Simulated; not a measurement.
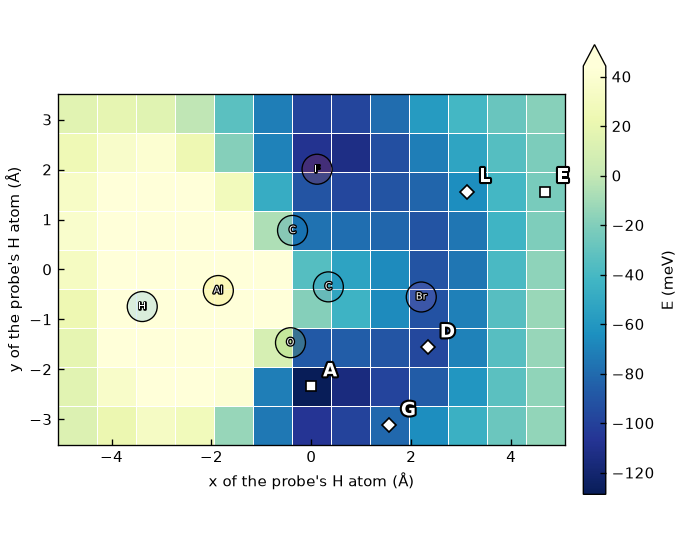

C₂HAlBrFO (SMILES F[C]1=C(Br)[O][AlH]1) with the probe HF. The probe is moved over a plane parallel to the molecule's main plane, 2.50 Å above it. Coordinates scanned: (1) x of the probe's H atom; (2) y of the probe's H atom. Nothing is relaxed (molecule and probe rigid, the probe upright with H nearest the plane). Grid: 13 × 9 points. Points are written as (first, second). Energies are in meV, from molecule and probe far apart, each relaxed in its own basis (no counterpoise correction). Level of theory: RHF/def2-SVPD.

The picture shows one coloured cell a grid point, labelled circles for the molecule's atoms, projected on the plane, one colour for all values above the top of the scale, lettered points.

Is E the lowest point of the computed grid?

No. E lies 106 meV above the lowest grid point, which is at (0.00 Å, −2.34 Å).

Rank the lettered points by energy, lowest first.

A (−129 meV), D (−97 meV), G (−81 meV), L (−65 meV), E (−23 meV).

Run time: the run behind this (9 atoms in its input) took 29 min (wall time) on one thread of Intel Xeon Platinum 8259CL (Skylake/Cascade Lake). Command: `dft run input.yaml --threads 1 --pin off --max-ram 2560MiB --backend cpu --events-out ev --progress --plain --runs-dir out`. The host was shared, and the program was a development build.
